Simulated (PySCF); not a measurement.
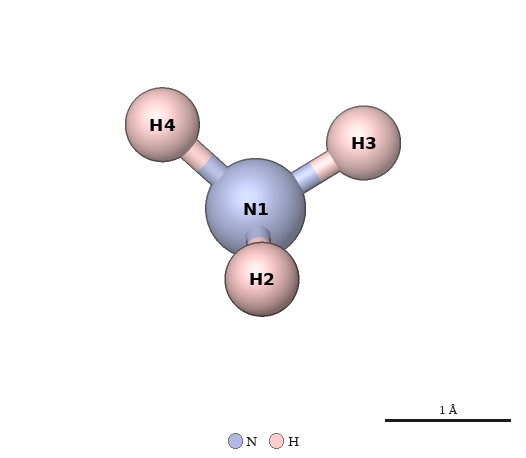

The view is orthographic, and the bar gives the scale. Computed geometry: PBE0-D4/def2-TZVP optimisation. No frequency run is at hand to confirm it as a minimum.

Write Cartesian coordinates in Å in the frame of the picture: x to the right, y up, z towards the viewer, origin at the mean of the atomic positions.

```xyz
4
NH3
N   -0.04  -0.16  -0.23
H    0.01  -0.72   0.61
H    0.82   0.37  -0.29
H   -0.79   0.51  -0.09
```

Timing: the PBE0-D4/def2-TZVP relaxation behind this (4 atoms in its input) took 4.3 s of wall time on 4 threads of virtual AMD Turin. The host was shared with other jobs.
